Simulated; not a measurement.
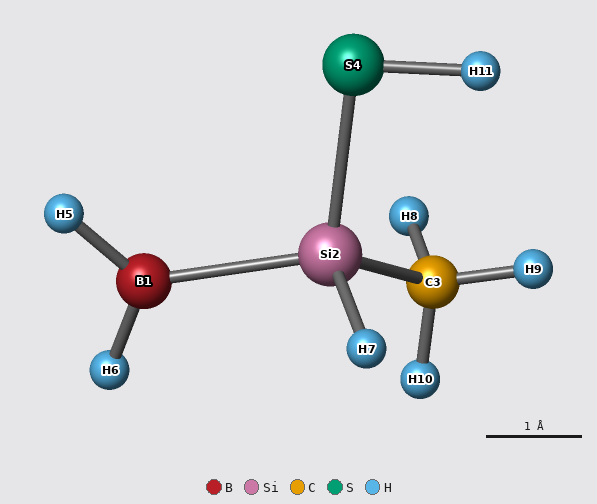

**Figure 1.** The structure (ball-and-stick view, seen at a tilt; atoms are numbered from 1 in the order of the input). Bond lengths as drawn: B–H 1.20 Å, B–Si 2.01 Å, C–H 1.09 Å, C–Si 1.87 Å, H–S 1.34 Å, H–Si 1.50 Å and S–Si 2.15 Å.

## Single-point calculation, with input and output: CH7BSSi

- system: CH7BSSi, multiplicity 3
- method: UKS B97M-V/6-311G**

The geometry comes from this level: PBE0-D4/def2-TZVP.

Input file:
```yaml
crystal:
  periodic: [false, false, false]
  atoms:
    - {symbol: B, position_ang: [-0.621743, 1.868014, -0.334062]}
    - {symbol: Si, position_ang: [0.104290, 0.001795, -0.484275]}
    - {symbol: C, position_ang: [0.678997, -0.728138, 1.142777]}
    - {symbol: S, position_ang: [-1.420817, -1.213530, -1.387359]}
    - {symbol: H, position_ang: [-1.582559, 2.239060, -0.940611]}
    - {symbol: H, position_ang: [-0.062415, 2.669499, 0.357848]}
    - {symbol: H, position_ang: [1.284150, 0.094375, -1.401052]}
    - {symbol: H, position_ang: [-0.148572, -0.802337, 1.850996]}
    - {symbol: H, position_ang: [1.090608, -1.729147, 0.994966]}
    - {symbol: H, position_ang: [1.458466, -0.099721, 1.582038]}
    - {symbol: H, position_ang: [-0.715005, -2.357069, -1.360567]}
basis:
  gaussian: {orbitals: "6-311G**", final_grid: {core_spheres: 8, valence_spheres: 7, degree: 23}}
magnetization: {spin_polarized: true, initial_magnetization: 2}
hamiltonian: {xc: {name: B97M-V}}
```

Run on 2 threads of Arm Neoverse N1, 23 GiB of memory available, shared host.

Run as:
```bash
dft run in.yaml --threads 2 --pin off --events-out ev --progress --plain --max-ram 4352MiB
```

Output:
```
Error: [file] can't be read: No such file or directory (os error 2)
```

What the run reported:

```csv
quantity,value
outcome,refused by the program
```

A setting was made wrong on purpose: basis. The program refused the input: “[file] can't be read: No such file or directory (os error 2)”

The run behind this (11 atoms in its input) lasted 0.05 s of wall time on 2 threads of Arm Neoverse N1. The machine was shared with other jobs. The program was a development build.
